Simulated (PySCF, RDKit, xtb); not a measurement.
# Solving SbNH3F, step by step, part 2 of 3

Only the formula SbNH3F is given. Aim: find the structure of lowest free energy at 298.15 K, then its properties.

xtb, the unnamed code and PySCF; isolated molecules. Earlier steps stand in the parts before.

## 6. The relaxed candidates

```tsv
label	spin	r2SCAN-D4/def2-SVP (kcal/mol)	B3LYP-D4/def2-SVP, relaxed (kcal/mol)	time	note
c975a	singlet	0.8	0.0	83 s	same minimum as c555
c555	singlet	0.0	0.0	65 s	
c805a	singlet	14.3	11.7	58 s	
c805at	triplet	16.9	13.8	2.2 min	fell apart ([F][Sb].[NH3] ‡)
```

‡ marks the bonded skeleton alone, with all bonds drawn single: no Lewis structure was assigned that passes a check against the bond lengths.

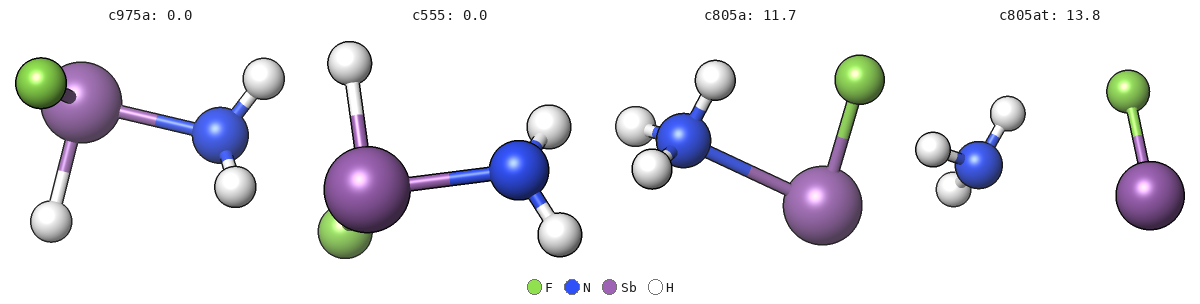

The relaxed structures, with energies at B3LYP-D4/def2-SVP in kcal/mol.

## 7. Harmonic analysis of the finalists

The lowest few go on as finalists (c805at drops out). In this search the thermal terms come from GFN2-xTB at its own nearest minimum. The first, c555:

start.xyz reads:

```xyz
6
c555
F     -0.920530    -1.394763    -0.807378
N      0.510164     1.166010     0.178241
Sb    -1.258196     0.171101     0.332239
H      1.261286     0.802704     0.763166
H      0.863711     1.326155    -0.764283
H     -1.919267     1.095801    -0.975372
```

On the command line:

```
xtb start.xyz --gfn 2 --ohess tight
```

Output, shortened:

```text
[...]
         ::                     SUMMARY                     ::
         :::::::::::::::::::::::::::::::::::::::::::::::::::::
         :: total energy             -11.436434993728 Eh    ::
         :: gradient norm              0.000168699380 Eh/a0 ::
         :: HOMO-LUMO gap              4.264232247762 eV    ::
         ::.................................................::
         :: SCC energy               -11.481998939318 Eh    ::
         :: -> isotropic ES            0.052790770140 Eh    ::
         :: -> anisotropic ES          0.000666566810 Eh    ::
         :: -> anisotropic XC          0.002219245599 Eh    ::
         :: -> dispersion             -0.002588728879 Eh    ::
         :: repulsion energy           0.045563945590 Eh    ::
         :: add. restraining           0.000000000000 Eh    ::
         :: total charge              -0.000000000000 e     ::
         :::::::::::::::::::::::::::::::::::::::::::::::::::::
[...]
          | TOTAL ENERGY              -11.436434993728 Eh   |
          | TOTAL ENTHALPY            -11.398561976113 Eh   |
          | TOTAL FREE ENERGY         -11.433408184484 Eh   |
          | GRADIENT NORM               0.000168679736 Eh/α |
[...]
```

## 8. Zero-point energy and free-energy terms

As xtb prints them, at 298.15 K, with its own treatment of low modes:

```tsv
label	SMILES	spin	lowest mode (cm⁻¹)	zero-point (kcal/mol)	G − E (kcal/mol)
c555	[NH2][SbH][F]	singlet	159	20.0	1.9
c805a	[NH3][Sb][F] ‡	singlet	108	23.3	4.4
```

‡ marks the bonded skeleton alone, with all bonds drawn single: no Lewis structure was assigned that passes a check against the bond lengths.

## 9. Energies at the top level

Single points at CCSD(T)/def2-SVP + MP2/def2-TZVPP - MP2/def2-SVP on the refined geometries decide the order.

c555, CCSD(T)/def2-SVP:

job.py reads:

```python
from pyscf import gto, scf, cc

mol = gto.M(
    atom='''
F       -0.920530      -1.394763      -0.807378
N        0.510164       1.166010       0.178241
Sb      -1.258196       0.171101       0.332239
H        1.261286       0.802704       0.763166
H        0.863711       1.326155      -0.764283
H       -1.919267       1.095801      -0.975372
''',
    max_memory=3720,
    charge=0,
    basis='def2-svp',
    ecp={'Sb': 'def2-svp'},
    verbose=3,
)

mf = scf.RHF(mol)
mf.conv_tol = 1e-09
mf.max_cycle = 100
mf.kernel()
if not mf.converged:
    mf = mf.newton().run(mf.mo_coeff, mf.mo_occ)

mycc = cc.CCSD(mf, frozen=6)
mycc.kernel()
e_t = mycc.ccsd_t()
e_tot = mycc.e_tot + e_t
print(f'total energy: {e_tot:.8f} hartree')
```

On the command line:

```
OMP_NUM_THREADS=2 python job.py
```

Output:

```text
<dir> SyntaxWarning: invalid escape sequence '\W'
  S = {(paw_set(r)[0], bool(re.search(r"spin_orbit\W+true|paw_fr", str((r.get("files") or {}).get("input") or "")) or re.search("(?i)spin.orbit\W+(value\W+)?(true|yes)|value\W+spin-orbit", json.dumps(r.get("inputs"), default=str)))) for r in records}
converged SCF energy = -394.768904143997
E(CCSD) = -395.2751888883707  E_corr = -0.5062847443734667
CCSD(T) correction = -0.0120410935326481
total energy: -395.28722998 hartree
```

It took 11 s on 2 threads of Arm Neoverse V1, shared host; peak memory 0.26 GiB.

## 10. c555 at MP2/def2-TZVPP

mol.xyz reads:

```xyz
6

F     -0.920530    -1.394763    -0.807378
N      0.510164     1.166010     0.178241
Sb    -1.258196     0.171101     0.332239
H      1.261286     0.802704     0.763166
H      0.863711     1.326155    -0.764283
H     -1.919267     1.095801    -0.975372
```

calc.py reads:

```python
from pyscf import gto, mp

system = gto.Mole()
system.atom = 'mol.xyz'
system.verbose = 3
system.charge = 0
system.basis = 'def2-tzvpp'
system.spin = 0
system.ecp = {'Sb': 'def2-svp'}
system.max_memory = 3720
system.build()

calc0 = system.RHF()
calc0.max_cycle = 100
calc0.conv_tol = 1e-09
calc0.kernel()
if not calc0.converged:
    calc0 = calc0.newton().run(calc0.mo_coeff, calc0.mo_occ)

pt = mp.MP2(calc0, frozen=6).run()
e_final = pt.e_tot
print('E = %.10f Eh' % e_final)
```

On the command line:

```
OMP_NUM_THREADS=2 python calc.py
```

Output:

```text
<dir> SyntaxWarning: invalid escape sequence '\W'
  S = {(paw_set(r)[0], bool(re.search(r"spin_orbit\W+true|paw_fr", str((r.get("files") or {}).get("input") or "")) or re.search("(?i)spin.orbit\W+(value\W+)?(true|yes)|value\W+spin-orbit", json.dumps(r.get("inputs"), default=str)))) for r in records}
converged SCF energy = -394.98751286921
E(RMP2) = -395.809122475033  E_corr = -0.821609605823407
E(SCS-RMP2) = -395.770458501452  E_corr = -0.7829456322418
E = -395.8091224750 Eh
```

Run time: 6.3 s. Hardware: 2 threads of Arm Neoverse V1, shared host; peak memory 0.85 GiB.

## 11. c805a at CCSD(T)/def2-SVP

calc.py reads:

```python
from pyscf import gto, scf, cc

mol = gto.Mole()
mol.atom = '''
F    0.995753   1.161036   3.064030
N   -0.908285   1.472229   1.163101
Sb  -0.943079   0.737300   3.381094
H    0.106346   1.638641   1.193259
H   -1.113528   0.786128   0.435383
H   -1.385555   2.349524   0.951189
'''
mol.spin = 0
mol.max_memory = 3720
mol.basis = 'def2-svp'
mol.ecp = {'Sb': 'def2-svp'}
mol.verbose = 3
mol.charge = 0
mol.build()

calc0 = scf.RHF(mol)
calc0.conv_tol = 1e-09
calc0.max_cycle = 100
calc0.kernel()
if not calc0.converged:
    calc0 = calc0.newton().run(calc0.mo_coeff, calc0.mo_occ)

mycc = cc.CCSD(calc0, frozen=6)
mycc.kernel()
e_t = mycc.ccsd_t()
e_tot = mycc.e_tot + e_t
print('E(%s) = %.9f' % ('CCSD(T)', e_tot))
```

On the command line:

```
OMP_NUM_THREADS=2 python calc.py
```

Output:

```text
<dir> SyntaxWarning: invalid escape sequence '\W'
  S = {(paw_set(r)[0], bool(re.search(r"spin_orbit\W+true|paw_fr", str((r.get("files") or {}).get("input") or "")) or re.search("(?i)spin.orbit\W+(value\W+)?(true|yes)|value\W+spin-orbit", json.dumps(r.get("inputs"), default=str)))) for r in records}
converged SCF energy = -394.756843239419
E(CCSD) = -395.2576463091314  E_corr = -0.5008030697121717
CCSD(T) correction = -0.0112182234391659
E(CCSD(T)) = -395.268864533
```

It took 11 s on 2 threads of Arm Neoverse V1, shared host; peak memory 0.26 GiB.

## 12. The ranking

Energies in kcal/mol from c555; G adds the thermal terms to the CCSD(T)/def2-SVP + MP2/def2-TZVPP - MP2/def2-SVP energy. The columns left of the relaxed level are at the tight-binding geometries.

```tsv
label	SMILES	spin	GFN2-xTB	HF/STO-3G	r2SCAN-D4/def2-SVP	B3LYP-D4/def2-SVP	HF/def2-SVP	MP2/def2-SVP	CCSD(T)/def2-SVP + MP2/def2-TZVPP - MP2/def2-SVP	G	share at equilibrium	T1
c555	[NH2][SbH][F]	singlet	0.0	0.0	0.0	0.0	0.0	0.0	0.0	0.0	100.0 %	0.013
c805a	[NH3][Sb][F] ‡	singlet	8.4	38.4	14.3	11.7	7.6	12.4	16.7	19.2	< 0.1 %	0.012
```

‡ marks the bonded skeleton alone, with all bonds drawn single: no Lewis structure was assigned that passes a check against the bond lengths.

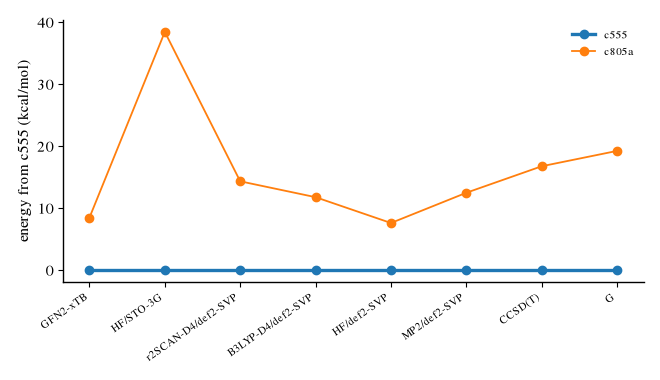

The finalists at each level, measured from c555.

Lowest found: c555, `[NH2][SbH][F]`, a singlet. Bond lengths: F1–Sb3 1.966 Å, N2–Sb3 2.035 Å, N2–H4 1.019 Å, N2–H5 1.019 Å, Sb3–H6 1.733 Å. Angles: F1–Sb3–N2 101.3°, F1–Sb3–H6 93.0°, N2–Sb3–H6 90.8°, Sb3–N2–H4 115.0°, Sb3–N2–H5 116.6°, H4–N2–H5 109.3°.

```xyz
6

F    -0.9205   -1.3948   -0.8074
N     0.5102    1.1660    0.1782
Sb   -1.2582    0.1711    0.3322
H     1.2613    0.8027    0.7632
H     0.8637    1.3262   -0.7643
H    -1.9193    1.0958   -0.9754
```

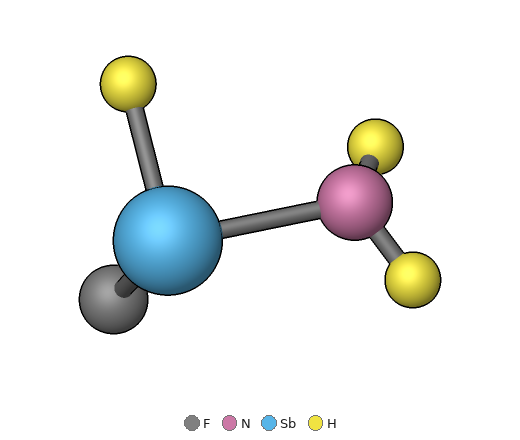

The lowest structure found, seen from a chosen angle (fluorine grey, nitrogen pink, antimony blue, hydrogen yellow).

## 13. Density, orbitals and dipole (PBE0/def2-TZVPD)

Edit mol.xyz of step 10 so:

```diff
@@ -1,3 +1,3 @@
 6
-
+FH3NSb
 F     -0.920530    -1.394763    -0.807378
```

input.py reads:

```python
# [NH2][SbH][F]
import pyscf.grad
from pyscf import gto, dft

mol = gto.M(
    atom='mol.xyz',
    ecp={'Sb': 'def2-svp'},
    max_memory=3720,
    verbose=3,
    basis='def2-tzvpd',
)

mf = dft.RKS(mol, xc='pbe0')
mf = mf.density_fit(auxbasis='def2-universal-jkfit')
mf.grids.level = 3
mf.conv_tol = 1e-09
mf.max_cycle = 100
mf.kernel()
if not mf.converged:
    mf = mf.newton().run(mf.mo_coeff, mf.mo_occ)

energy = mf.e_tot
print('E = %.10f Eh' % energy)
grad = mf.Gradients().kernel()
dip = mf.dip_moment()
pop, q = mf.mulliken_pop()
```

On the command line:

```
OMP_NUM_THREADS=2 python input.py
```

Output:

```text
<dir> SyntaxWarning: invalid escape sequence '\W'
  S = {(paw_set(r)[0], bool(re.search(r"spin_orbit\W+true|paw_fr", str((r.get("files") or {}).get("input") or "")) or re.search("(?i)spin.orbit\W+(value\W+)?(true|yes)|value\W+spin-orbit", json.dumps(r.get("inputs"), default=str)))) for r in records}
converged SCF energy = -396.597840468125
E = -396.5978404681 Eh
--------------- DFRKS gradients ---------------
         x                y                z
0 F     0.0021183093    -0.0099768292    -0.0060213406
1 N     0.0034209578     0.0069167434     0.0009252873
2 Sb    -0.0123206730    -0.0000097822     0.0097700809
3 H     0.0054325493    -0.0017653805     0.0038530941
4 H     0.0030772665     0.0015575500    -0.0059945493
5 H    -0.0017079151     0.0032744691    -0.0025346748
----------------------------------------------
Dipole moment(X, Y, Z, Debye):  0.24399,  1.50787,  1.29211
 ** Mulliken pop  **
pop of  0 F 1s            0.77384
pop of  0 F 2s            1.19653
pop of  0 F 3s            0.61448
pop of  0 F 4s            0.97321
pop of  0 F 5s            0.40974
pop of  0 F 6s           -0.00208
pop of  0 F 2px           0.77664
pop of  0 F 2py           0.71948
pop of  0 F 2pz           0.75481
pop of  0 F 3px           0.72986
pop of  0 F 3py           0.69684
pop of  0 F 3pz           0.71690
pop of  0 F 4px           0.40129
pop of  0 F 4py           0.34456
pop of  0 F 4pz           0.37250
pop of  0 F 5px           0.02986
pop of  0 F 5py           0.00875
pop of  0 F 5pz           0.01308
pop of  0 F 3dxy          0.00003
pop of  0 F 3dyz          0.00008
pop of  0 F 3dz^2         0.00003
pop of  0 F 3dxz          0.00002
pop of  0 F 3dx2-y2       0.00004
pop of  0 F 4dxy          0.00096
pop of  0 F 4dyz          0.00211
pop of  0 F 4dz^2         0.00091
pop of  0 F 4dxz          0.00052
pop of  0 F 4dx2-y2       0.00123
pop of  0 F 5dxy          0.00064
pop of  0 F 5dyz          0.00016
pop of  0 F 5dz^2         0.00018
pop of  0 F 5dxz          0.00089
pop of  0 F 5dx2-y2      -0.00006
pop of  0 F 4f-3          0.00002
pop of  0 F 4f-2          0.00002
pop of  0 F 4f-1          0.00003
pop of  0 F 4f+0          0.00001
pop of  0 F 4f+1          0.00000
pop of  0 F 4f+2          0.00004
pop of  0 F 4f+3          0.00001
pop of  1 N 1s            0.81762
pop of  1 N 2s            1.15418
pop of  1 N 3s            0.53933
pop of  1 N 4s            0.84603
pop of  1 N 5s            0.19793
pop of  1 N 6s            0.00351
pop of  1 N 2px           0.47435
pop of  1 N 2py           0.55252
pop of  1 N 2pz           0.48625
pop of  1 N 3px           0.54576
pop of  1 N 3py           0.63813
pop of  1 N 3pz           0.51663
pop of  1 N 4px           0.25971
pop of  1 N 4py           0.39198
pop of  1 N 4pz           0.25899
pop of  1 N 3dxy          0.00077
pop of  1 N 3dyz          0.00027
pop of  1 N 3dz^2         0.00109
pop of  1 N 3dxz          0.00159
pop of  1 N 3dx2-y2       0.00029
pop of  1 N 4dxy          0.00514
pop of  1 N 4dyz          0.00163
pop of  1 N 4dz^2         0.00378
pop of  1 N 4dxz          0.00318
pop of  1 N 4dx2-y2       0.00288
pop of  1 N 5dxy         -0.00019
pop of  1 N 5dyz          0.00073
pop of  1 N 5dz^2        -0.00075
pop of  1 N 5dxz          0.00033
pop of  1 N 5dx2-y2       0.00444
pop of  1 N 4f-3          0.00027
pop of  1 N 4f-2          0.00026
pop of  1 N 4f-1          0.00019
pop of  1 N 4f+0          0.00027
pop of  1 N 4f+1          0.00021
pop of  1 N 4f+2          0.00019
pop of  1 N 4f+3          0.00014
pop of  2 Sb 4s           0.15938
pop of  2 Sb 5s          -0.67404
pop of  2 Sb 6s           1.61424
pop of  2 Sb 7s           0.90345
pop of  2 Sb 8s           1.15720
pop of  2 Sb 9s           0.65388
pop of  2 Sb 10s          0.03267
pop of  2 Sb 4px         -0.15445
pop of  2 Sb 4py         -0.15322
pop of  2 Sb 4pz         -0.15610
pop of  2 Sb 5px          2.14289
pop of  2 Sb 5py          2.14033
pop of  2 Sb 5pz          2.14617
pop of  2 Sb 6px          0.28956
pop of  2 Sb 6py          0.23664
pop of  2 Sb 6pz          0.35404
pop of  2 Sb 7px          0.30124
pop of  2 Sb 7py          0.21316
pop of  2 Sb 7pz          0.50717
pop of  2 Sb 8px          0.02615
pop of  2 Sb 8py          0.05200
pop of  2 Sb 8pz          0.14022
pop of  2 Sb 4dxy         1.79950
pop of  2 Sb 4dyz         1.79992
pop of  2 Sb 4dz^2        1.79596
pop of  2 Sb 4dxz         1.79516
pop of  2 Sb 4dx2-y2      1.79833
pop of  2 Sb 5dxy         0.21142
pop of  2 Sb 5dyz         0.21329
pop of  2 Sb 5dz^2        0.20582
pop of  2 Sb 5dxz         0.20557
pop of  2 Sb 5dx2-y2      0.20969
pop of  2 Sb 6dxy         0.04560
pop of  2 Sb 6dyz         0.03669
pop of  2 Sb 6dz^2        0.02358
pop of  2 Sb 6dxz         0.03100
pop of  2 Sb 6dx2-y2      0.03264
pop of  2 Sb 7dxy         0.00070
pop of  2 Sb 7dyz         0.00092
pop of  2 Sb 7dz^2       -0.00128
pop of  2 Sb 7dxz        -0.00142
pop of  2 Sb 7dx2-y2      0.00148
pop of  2 Sb 4f-3         0.01097
pop of  2 Sb 4f-2         0.01260
pop of  2 Sb 4f-1         0.01550
pop of  2 Sb 4f+0         0.00451
pop of  2 Sb 4f+1         0.00556
pop of  2 Sb 4f+2         0.00854
pop of  2 Sb 4f+3         0.01509
pop of  2 Sb 5f-3         0.00109
pop of  2 Sb 5f-2         0.00083
pop of  2 Sb 5f-1         0.00107
pop of  2 Sb 5f+0         0.00040
pop of  2 Sb 5f+1         0.00056
pop of  2 Sb 5f+2         0.00091
pop of  2 Sb 5f+3         0.00082
pop of  3 H 1s            0.26338
pop of  3 H 2s            0.40093
pop of  3 H 3s            0.03204
pop of  3 H 2px           0.01420
pop of  3 H 2py           0.01274
pop of  3 H 2pz           0.01133
pop of  3 H 3px           0.00957
pop of  3 H 3py           0.01850
pop of  3 H 3pz           0.01565
pop of  4 H 1s            0.26242
pop of  4 H 2s            0.39686
pop of  4 H 3s            0.02440
pop of  4 H 2px           0.00874
pop of  4 H 2py           0.01226
pop of  4 H 2pz           0.01724
pop of  4 H 3px           0.00410
pop of  4 H 3py           0.02150
pop of  4 H 3pz           0.01914
pop of  5 H 1s            0.22419
pop of  5 H 2s            0.56247
pop of  5 H 3s            0.18762
pop of  5 H 2px           0.00164
pop of  5 H 2py           0.00253
pop of  5 H 2pz           0.00491
pop of  5 H 3px           0.00534
pop of  5 H 3py           0.00228
pop of  5 H 3pz           0.00061
 ** Mulliken atomic charges  **
charge of    0F =     -0.53815
charge of    1N =     -0.70966
charge of    2Sb =      0.78440
charge of    3H =      0.22166
charge of    4H =      0.23334
charge of    5H =      0.00841
```

Wall time 16 s (2 threads of Arm Neoverse V1, shared host); peak memory 1.4 GiB.

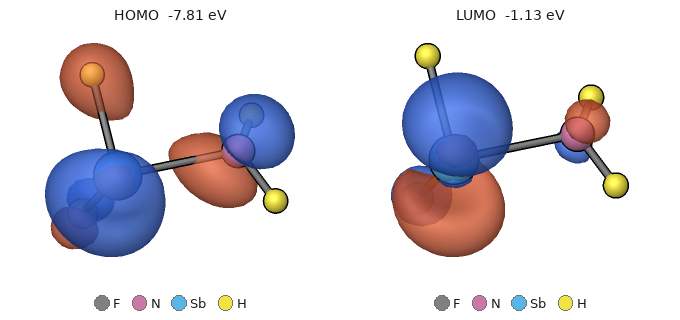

Frontier orbitals of this run, surfaces at ±0.2 Å^-3/2.

## 14. Electronic excitations (TD-CAM-B3LYP/def2-SVPD)

An in-house driver calls PySCF's response routines at TD-CAM-B3LYP/def2-SVPD; it has no typed input.

Output:

```text
coarse grid: 25864 points
cycle   1  E = -394.7444795267  dE = -2.428e+01  |g| = 2.751e+00  |ddm| = 1.156e+01
cycle   2  E = -393.0222929172  dE =  1.722e+00  |g| = 3.383e+00  |ddm| = 1.095e+01
cycle   3  E = -396.2853963345  dE = -3.263e+00  |g| = 9.641e-01  |ddm| = 7.318e+00
cycle   4  E = -396.4617607020  dE = -1.764e-01  |g| = 4.632e-01  |ddm| = 1.242e+00
cycle   5  E = -396.5005229221  dE = -3.876e-02  |g| = 9.043e-02  |ddm| = 5.427e-01
cycle   6  E = -396.5024329576  dE = -1.910e-03  |g| = 4.490e-02  |ddm| = 1.744e-01
cycle   7  E = -396.5028238159  dE = -3.909e-04  |g| = 1.445e-02  |ddm| = 4.605e-02
cycle   8  E = -396.5029013387  dE = -7.752e-05  |g| = 1.794e-03  |ddm| = 4.957e-02
cycle   9  E = -396.5029039522  dE = -2.613e-06  |g| = 4.933e-04  |ddm| = 6.350e-03
final grid: 52760 points
cycle  10  E = -396.5027961236  dE = -2.915e-07  |g| = 4.259e-04  |ddm| = 1.936e-03
cycle  11  E = -396.5027961276  dE = -4.009e-09  |g| = 5.487e-04  |ddm| = 7.495e-04
cycle  12  E = -396.5027961778  dE = -5.016e-08  |g| = 6.567e-05  |ddm| = 4.077e-04
cycle  13  E = -396.5027961800  dE = -2.229e-09  |g| = 2.857e-05  |ddm| = 1.773e-04
cycle  14  E = -396.5027961805  dE = -4.413e-10  |g| = 1.841e-05  |ddm| = 8.199e-05
converged SCF energy = -396.5027961805

Static polarisability (au): isotropic 50.121, principal 45.290 49.390 55.683

Singlet excitations
state   eV       nm        f      main configurations
  1   5.5639    222.8   0.03287   H->L 0.87
  2   5.9626    207.9   0.04437   H->L+1 0.62, H-1->L+1 0.33
  3   6.2684    197.8   0.04252   H-1->L 0.70, H-1->L+1 0.18
  4   6.3798    194.3   0.11145   H-1->L+1 0.43, H->L+1 0.21, H-1->L 0.20
  5   7.1732    172.8   0.18723   H->L+2 0.91
  6   7.5576    164.1   0.03479   H-2->L 0.80, H-1->L+2 0.11
  7   7.6729    161.6   0.02834   H-1->L+2 0.75, H-2->L 0.13
  8   7.9800    155.4   0.04324   H-1->L+3 0.47, H->L+3 0.39

Triplet excitations (Tamm-Dancoff, eV): 4.5392 4.9161 5.4108
```

Wall time 5.1 s (2 threads of Arm Neoverse V1, shared host); peak memory 0.34 GiB.

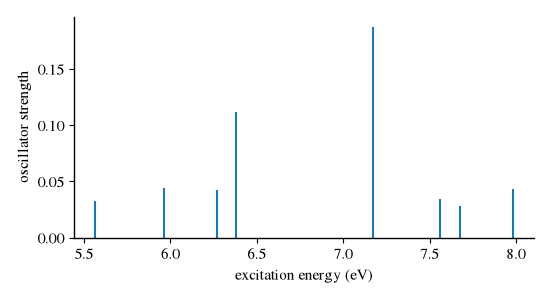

Vertical excitations as sticks.

The roots found:

```tsv
excited state	energy (eV)	strength
1	5.564	0.0329
2	5.963	0.0444
3	6.268	0.0425
4	6.380	0.1114
5	7.173	0.1872
6	7.558	0.0348
7	7.673	0.0283
8	7.980	0.0432
```

## 15. The cation at the same geometry (PBE0/def2-TZVPD)

calc.py reads:

```python
from pyscf import gto, dft

mol = gto.M(
    atom=[
    ('F', (-0.920530, -1.394763, -0.807378)),
    ('N', (0.510164, 1.166010, 0.178241)),
    ('Sb', (-1.258196, 0.171101, 0.332239)),
    ('H', (1.261286, 0.802704, 0.763166)),
    ('H', (0.863711, 1.326155, -0.764283)),
    ('H', (-1.919267, 1.095801, -0.975372)),
],
    spin=1,
    charge=1,
    ecp={'Sb': 'def2-svp'},
    basis='def2-tzvpd',
    verbose=3,
    max_memory=3720,
)

calc0 = dft.UKS(mol)
calc0.xc = 'pbe0'
calc0 = calc0.density_fit(auxbasis='def2-universal-jkfit')
calc0.max_cycle = 100
calc0.conv_tol = 1e-09
calc0.grids.level = 3
calc0.kernel()
if not calc0.converged:
    calc0 = calc0.newton().run(calc0.mo_coeff, calc0.mo_occ)
for _ in range(3):
    mo, _, stable, _ = calc0.stability(return_status=True)
    if stable:
        break
    calc0.kernel(calc0.make_rdm1(mo, calc0.mo_occ))

energy = calc0.e_tot
print('E(%s) = %.9f' % ('PBE0', energy))
```

On the command line:

```
OMP_NUM_THREADS=2 python calc.py
```

Output:

```text
<dir> SyntaxWarning: invalid escape sequence '\W'
  S = {(paw_set(r)[0], bool(re.search(r"spin_orbit\W+true|paw_fr", str((r.get("files") or {}).get("input") or "")) or re.search("(?i)spin.orbit\W+(value\W+)?(true|yes)|value\W+spin-orbit", json.dumps(r.get("inputs"), default=str)))) for r in records}

WARN: HOMO -0.687835790766744 >= LUMO -0.687835790766744

converged SCF energy = -396.232118603121  <S^2> = 0.76814873  2S+1 = 2.0180671
<class 'pyscf.df.df_jk.DFUKS'> wavefunction is stable in the internal stability analysis
E(PBE0) = -396.232118603
```

Run time: 2.8 min. Hardware: 2 threads of Arm Neoverse V1, shared host; peak memory 0.65 GiB.

## 16. The anion at the same geometry (PBE0/def2-TZVPD)

input.py reads:

```python
from pyscf import gto, dft

mol = gto.M(
    atom=[
    ('F', (-0.920530, -1.394763, -0.807378)),
    ('N', (0.510164, 1.166010, 0.178241)),
    ('Sb', (-1.258196, 0.171101, 0.332239)),
    ('H', (1.261286, 0.802704, 0.763166)),
    ('H', (0.863711, 1.326155, -0.764283)),
    ('H', (-1.919267, 1.095801, -0.975372)),
],
    spin=1,
    basis='def2-tzvpd',
    charge=-1,
    ecp={'Sb': 'def2-svp'},
    verbose=3,
    max_memory=3720,
)

myscf = dft.UKS(mol, xc='pbe0')
myscf = myscf.density_fit(auxbasis='def2-universal-jkfit')
myscf.max_cycle = 100
myscf.grids.level = 3
myscf.conv_tol = 1e-09
myscf.kernel()
if not myscf.converged:
    myscf = myscf.newton().run(myscf.mo_coeff, myscf.mo_occ)
for _ in range(3):
    mo, _, stable, _ = myscf.stability(return_status=True)
    if stable:
        break
    myscf.kernel(myscf.make_rdm1(mo, myscf.mo_occ))

e_tot = myscf.e_tot
print('E = %.10f Eh' % e_tot)
```

On the command line:

```
OMP_NUM_THREADS=2 python input.py
```

Output:

```text
<dir> SyntaxWarning: invalid escape sequence '\W'
  S = {(paw_set(r)[0], bool(re.search(r"spin_orbit\W+true|paw_fr", str((r.get("files") or {}).get("input") or "")) or re.search("(?i)spin.orbit\W+(value\W+)?(true|yes)|value\W+spin-orbit", json.dumps(r.get("inputs"), default=str)))) for r in records}

WARN: HOMO -0.58851891065769 >= LUMO -0.588518910657687

SCF not converged.
SCF energy = -396.575355120941 after 100 cycles  <S^2> = 0.753888  2S+1 = 2.0038842
converged SCF energy = -396.578265757123  <S^2> = 0.75345157  2S+1 = 2.0034486
<class 'pyscf.soscf.newton_ah.SecondOrderDFUKS'> wavefunction is stable in the internal stability analysis
E = -396.5782657571 Eh
```

It took 5.7 min on 2 threads of Arm Neoverse V1, shared host; peak memory 0.64 GiB.

[end of part 2 of 3]
